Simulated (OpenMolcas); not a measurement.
CuF: excited-state calculation (part 1 of 4)

- system: CuF
- method: CASPT2/ANO-S-VDZ (OpenMolcas 26.06)

The geometry comes from this level: PBE0-D4/def2-TZVP.

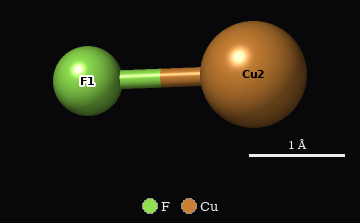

The structure as given in the input (ball-and-stick view, seen at a tilt; atoms are numbered from 1 in the order of the input). Sticks mark near contacts. Bond lengths as drawn: Cu–F 1.76 Å.

**The input**
```
* CuF CASPT2
>>> EXPORT MOLCAS_PRINT=2
&gateway
coord
2
bohr
F      1.41920322    -0.50822294     0.71257793
Cu    -1.41920322     0.50822294    -0.71257793
basis=ANO-S-VDZ
group=NoSym
ricd
&seward
&rasscf
fileorb=$CurrDir/step2.RasOrb
spin=1
nactel=8 0 0
inactive=15
ras2=7
ciroot=3 3 1
orblisting=Few
&caspt2
xmultistate=all
shift=0.3
```

Command:
```bash
export MOLCAS_MEM=1860
pymolcas step12.inp > step12.log
```

**What the program printed**
```
--- Start Module: gateway ---

                                              &GATEWAY

                       available to each process: 1.9 GB of memory, 1 thread

++    Symmetry information:
      ---------------------

                    Character Table for C1

                             E
                    a        1  x, y, xy, Rz, z, xz, Ry, yz, Rx, I
--

++    Basis set information:
      ----------------------

      Basis set label: F.ANO-S...3S2P.

      Electronic valence basis set:
      ------------------
      Associated Effective Charge   9.000000 au
      Associated Actual Charge      9.000000 au
      Nuclear Model: Point charge

      Shell  nPrim  nBasis  Cartesian Spherical Contaminant
         s      10       3        X
         p       6       2        X

      Basis set label: CU.ANO-S...5S4P2D.

      Electronic valence basis set:
      ------------------
      Associated Effective Charge  29.000000 au
      Associated Actual Charge     29.000000 au
      Nuclear Model: Point charge

      Shell  nPrim  nBasis  Cartesian Spherical Contaminant
         s      17       5        X
         p      12       4        X
         d       9       2                 X
--

++    Molecular structure info:
      -------------------------

                    ************************************************
                    **** Cartesian Coordinates / bohr, angstrom ****
                    ************************************************

     Center  Label                x              y              z                     x              y              z
        1      F1               1.419203      -0.508223       0.712578              0.751010      -0.268940       0.377080
        2      CU2             -1.419203       0.508223      -0.712578             -0.751010       0.268940      -0.377080
--

            Nuclear Potential Energy             78.26594484 au

--- Stop Module: gateway /rc=_RC_ALL_IS_WELL_ ---

--- Start Module: seward ---

                                              &SEWARD

                       available to each process: 1.9 GB of memory, 1 thread

               SEWARD will generate:
                  Multipole Moment integrals up to order  2
                  Kinetic Energy integrals
                  Nuclear Attraction integrals (point charge)
                  One-Electron Hamiltonian integrals
                  Velocity integrals
                  Orbital angular momentum around ( -0.7610   0.2725  -0.3821 )
                  Velocity quadrupole around ( -0.7610   0.2725  -0.3821 )
                  RI decomposed two-electron repulsion integrals stored Cholesky style
                   - acCD auxiliary basis
                   - CD Threshold:   1.00E-04

                   Integrals are discarded if absolute value <: 1.00E-14
                   Integral cutoff threshold is set to       <: 1.00E-16

            Nuclear Potential Energy             78.26594484 au

      Basis set specifications :
      Symmetry species         a
      Basis functions           36

--- Stop Module: seward /rc=_RC_ALL_IS_WELL_ ---

--- Start Module: rasscf ---

                                              &RASSCF

                       available to each process: 1.9 GB of memory, 1 thread

      Header of the ONEINT file:
      --------------------------

      OrdInt status: non-squared

      Cartesian coordinates in angstrom:
      -----------------------------------------------------
      No.  Label        X            Y            Z
      -----------------------------------------------------
       1   F1         0.75101000  -0.26894000   0.37708000
       2   CU2       -0.75101000   0.26894000  -0.37708000
      -----------------------------------------------------
      Nuclear repulsion energy =   78.26594484

++    Wave function specifications:
      -----------------------------

      Number of closed shell electrons          30
      Number of electrons in active shells       8
      Max number of holes in RAS1 space          0
      Max nr of electrons in RAS3 space          0
      Number of inactive orbitals               15
      Number of active orbitals                  7
      Number of secondary orbitals              14
      Spin quantum number                      0.0
      State symmetry                             1
--

++    Orbital specifications:
      -----------------------

      Symmetry species                           1
                                                 a
      Frozen orbitals                            0
      Inactive orbitals                         15
      Active orbitals                            7
      RAS1 orbitals                              0
      RAS2 orbitals                              7
      RAS3 orbitals                              0
      Secondary orbitals                        14
      Deleted orbitals                           0
      Number of basis functions                 36
--

++    CI expansion specifications:
      ----------------------------

      Number of CSFs                           490
      Number of spin combinations              630
      Number of determinants                  1225
      Number of root(s) required                 3
      Root chosen for geometry opt.              3
      CI roots used                              1     2     3
      weights                                0.333 0.333 0.333
      highest root included in the CI            3
      max. size of the explicit Hamiltonian    200
--

++    Optimization specifications:
      ----------------------------

      RASSCF algorithm: LK RI/DF
      Maximum number of macro iterations       200
      Maximum number of SX iterations          100
      Threshold for RASSCF energy            1.000E-08
      Threshold for max MO rotation          1.000E-01
      Threshold for max BLB element          1.000E-04
      Level shift parameter                  5.000E-01
      Make Quasi-Newton update
--

      The MO-coefficients are taken from the file:
      step2.RasOrb
      Title: RASSCF average (pseudo-natural) orbitals

      Total molecular charge    0.00

      ************************************************************************************************************************
      *                                            Wave function control section                                             *
      ************************************************************************************************************************

                                         RASSCF iterations: Energy and convergence statistics
                                         ----------------------------------------------------

          iter iter root      energy       change     param      element    value   shift minimum  type update hh:mm:ss
 Nr of preliminary CI iterations:   4
      Total energies have been shifted. Add                -1000.00 au
        1   1    4    0  -738.42514328    0.00E+00  -3.71E-05   12  30 1 -6.09E-05   0.37   0.00    SX    NO    0:00:00
        2   1    4    0  -738.42514328   -2.35E-09  -1.69E-05   10  35 1 -2.92E-05   0.37   0.00    SX    NO    0:00:00
        3   1    4    0  -738.42514328   -5.06E-10  -9.08E-06   12  30 1 -1.27E-05   0.37   0.00    SX    NO    0:00:00
        4   4    4    0  -738.42514340   -1.18E-07* -2.06E-05   16  31 1  3.53E-05   0.37   0.00    SX    NO    0:00:00
        5   1    3    0  -738.42514340   -1.16E-09  -8.36E-06   12  30 1  1.21E-05   0.37   1.05    QN   YES    0:00:00
      Convergence after  5 iterations
        6   2    3    0  -738.42514340   -4.89E-10  -8.36E-06   18  25 1  3.80E-06   0.37   1.05    QN   YES    0:00:00

      ************************************************************************************************************************
                                                      Wave function printout:
                       occupation of active orbitals, and spin coupling of open shells (u,d: Spin up or down)
      ************************************************************************************************************************

      Note: transformation to natural orbitals
      has been made, which may change the order of the CSFs.

      printout of CI-coefficients larger than  0.05 for root  1
      energy=   -1738.471677
      conf/sym  1111111     Coeff  Weight
             1  2222000   0.86709 0.75185
             2  222ud00  -0.47623 0.22679
            19  22u200d   0.06924 0.00479
            33  2u220d0  -0.06924 0.00479

      printout of CI-coefficients larger than  0.05 for root  2
      energy=   -1738.403654
      conf/sym  1111111     Coeff  Weight
             1  2222000   0.47135 0.22217
             2  222ud00   0.87187 0.76016
            19  22u200d   0.05727 0.00328
            33  2u220d0  -0.05727 0.00328

      printout of CI-coefficients larger than  0.05 for root  3
      energy=   -1738.400099
      conf/sym  1111111     Coeff  Weight
            51  u222d00   0.99379 0.98761

      Natural orbitals and occupation numbers for root  1
      sym 1:   1.999609   1.986815   1.986815   1.954560   0.046448   0.012877   0.012877

      Natural orbitals and occupation numbers for root  2
      sym 1:   1.999786   1.987115   1.987115   1.619950   0.380237   0.012899   0.012899

      Natural orbitals and occupation numbers for root  3
      sym 1:   1.000113   1.991352   1.991352   1.999698   1.000179   0.008653   0.008653

      ************************************************************************************************************************
      *                                                    Final results                                                     *
      ************************************************************************************************************************

++    Final optimization conditions:
      ------------------------------

      Average CI energy                           -1738.42514340
      RASSCF energy for state  3                  -1738.40009852
      Super-CI energy                                -0.00000000
      RASSCF energy change                            0.00000000
      Max change in MO coefficients               9.880E-06
      Max non-diagonal density matrix element    -8.365E-06
      Maximum BLB matrix element                  3.803E-06
      (orbital pair  18,  25 in symmetry   1)
      Norm of electronic gradient            2.148E-01
--

      Final state energy(ies):
      ------------------------

::    RASSCF root number  1 Total energy:  -1738.47167726
::    RASSCF root number  2 Total energy:  -1738.40365443
::    RASSCF root number  3 Total energy:  -1738.40009852

++    Molecular orbitals:
      -------------------

      Pseudonatural active orbitals and approximate occupation numbers

      Molecular orbitals for symmetry species 1: a

      Orbital                 1         2         3         4         5         6         7         8         9        10
      Energy          -328.9978  -41.0477  -35.8440  -35.8440  -35.8417  -26.1645   -5.2462   -3.5485   -3.5411   -3.5411
      Occ. No.           2.0000    2.0000    2.0000    2.0000    2.0000    2.0000    2.0000    2.0000    2.0000    2.0000

     1 F1     1s         0.0000   -0.0000    0.0000   -0.0000   -0.0000    1.0000   -0.0002   -0.0003    0.0000    0.0000
     2 F1     2s         0.0000   -0.0001    0.0000   -0.0000   -0.0001    0.0001    0.0004    0.0063   -0.0000   -0.0000
     3 F1     3s         0.0000   -0.0000    0.0000   -0.0000   -0.0001   -0.0003   -0.0001    0.0000   -0.0000   -0.0000
     4 F1     2px       -0.0000    0.0000   -0.0000   -0.0000    0.0001   -0.0002   -0.0007   -0.0044   -0.0009    0.0019
     5 F1     3px       -0.0000    0.0000    0.0000    0.0000    0.0000    0.0004    0.0006    0.0007   -0.0003    0.0005
     6 F1     2py        0.0000   -0.0000   -0.0000   -0.0000   -0.0000    0.0001    0.0002    0.0016   -0.0038    0.0004
     7 F1     3py        0.0000   -0.0000    0.0000    0.0000   -0.0000   -0.0002   -0.0002   -0.0003   -0.0010    0.0001
     8 F1     2pz       -0.0000    0.0000   -0.0000    0.0000    0.0000   -0.0001   -0.0003   -0.0022   -0.0009   -0.0035
     9 F1     3pz       -0.0000    0.0000    0.0000   -0.0000    0.0000    0.0002    0.0003    0.0004   -0.0002   -0.0010
    10 CU2    1s         1.0000   -0.0062    0.0000   -0.0000   -0.0000    0.0000    0.0000   -0.0000    0.0000    0.0000
    11 CU2    2s         0.0062    1.0000   -0.0000    0.0000    0.0022    0.0000   -0.0003   -0.0000    0.0000    0.0000
    12 CU2    3s        -0.0000    0.0004   -0.0000    0.0000    0.0000    0.0001    1.0001    0.0068   -0.0000   -0.0000
    13 CU2    4s        -0.0000   -0.0000   -0.0000    0.0000    0.0001    0.0002   -0.0025   -0.0018   -0.0000    0.0000
    14 CU2    5s         0.0000    0.0000    0.0000   -0.0000   -0.0000   -0.0002    0.0007    0.0007    0.0000   -0.0000
    15 CU2    2px       -0.0000   -0.0019   -0.2171   -0.4778    0.8511    0.0000    0.0001   -0.0132   -0.0035    0.0073
    16 CU2    3px       -0.0000   -0.0001   -0.0034   -0.0074    0.0132    0.0001   -0.0061    0.8505    0.2256   -0.4733
    17 CU2    4px       -0.0000    0.0001    0.0000    0.0000    0.0000    0.0002    0.0001   -0.0033   -0.0008    0.0017
    18 CU2    5px       -0.0000   -0.0000   -0.0000   -0.0000    0.0001   -0.0000   -0.0000    0.0014    0.0002   -0.0004
    19 CU2    2py        0.0000    0.0007   -0.9455   -0.1133   -0.3048   -0.0000   -0.0000    0.0047   -0.0146    0.0015
    20 CU2    3py        0.0000    0.0000   -0.0147   -0.0018   -0.0047   -0.0000    0.0022   -0.3043    0.9464   -0.0948
    21 CU2    4py        0.0000   -0.0000    0.0000    0.0000   -0.0000   -0.0001   -0.0000    0.0012   -0.0034    0.0003
    22 CU2    5py        0.0000    0.0000   -0.0001   -0.0000   -0.0000    0.0000    0.0000   -0.0005    0.0008   -0.0001
    23 CU2    2pz       -0.0000   -0.0009   -0.2421    0.8710    0.4272    0.0000    0.0000   -0.0066   -0.0035   -0.0135
    24 CU2    3pz       -0.0000   -0.0000   -0.0038    0.0135    0.0066    0.0000   -0.0031    0.4275    0.2248    0.8741
    25 CU2    4pz       -0.0000    0.0000    0.0000   -0.0000    0.0000    0.0001    0.0000   -0.0017   -0.0008   -0.0032
    26 CU2    5pz       -0.0000   -0.0000   -0.0000    0.0001    0.0000   -0.0000   -0.0000    0.0007    0.0002    0.0007
    27 CU2    3d2-       0.0000    0.0000    0.0004   -0.0000    0.0000   -0.0001    0.0012    0.0018    0.0405    0.0035
    28 CU2    4d2-       0.0000   -0.0000   -0.0001    0.0000   -0.0001   -0.0001    0.0001   -0.0000   -0.0003   -0.0000
    29 CU2    3d1-       0.0000    0.0000    0.0002    0.0002    0.0000   -0.0000    0.0006    0.0009    0.0185   -0.0169
    30 CU2    4d1-       0.0000   -0.0000   -0.0000   -0.0000   -0.0000   -0.0000    0.0000   -0.0000   -0.0001    0.0001
    31 CU2    3d0        0.0000    0.0000    0.0001   -0.0004    0.0000   -0.0000    0.0006    0.0009    0.0092    0.0356
    32 CU2    4d0        0.0000   -0.0000   -0.0000    0.0001   -0.0000   -0.0000    0.0000   -0.0000   -0.0001   -0.0002
    33 CU2    3d1+      -0.0000   -0.0000    0.0002   -0.0003   -0.0000    0.0001   -0.0016   -0.0025    0.0159    0.0298
    34 CU2    4d1+      -0.0000    0.0000   -0.0000    0.0001    0.0001    0.0001   -0.0001    0.0000   -0.0001   -0.0002
    35 CU2    3d2+      -0.0000   -0.0000    0.0003    0.0002   -0.0000    0.0001   -0.0014   -0.0022    0.0265   -0.0238
    36 CU2    4d2+      -0.0000    0.0000   -0.0001   -0.0001    0.0001    0.0001   -0.0001    0.0000   -0.0002    0.0002

      Orbital                11        12        13        14        15        16        17        18        19        20
      Energy            -1.4454   -0.7230   -0.5787   -0.5361   -0.5361   -0.5650   -0.7152   -0.7152   -0.5318   -0.0834
      Occ. No.           2.0000    2.0000    2.0000    2.0000    2.0000    1.6665    1.9874    1.9874    1.6662    0.6675
```

The OpenMolcas run behind this (2 atoms in its input) took 4.5 s of wall time on one thread of Arm Neoverse V2. The host was shared with other jobs.
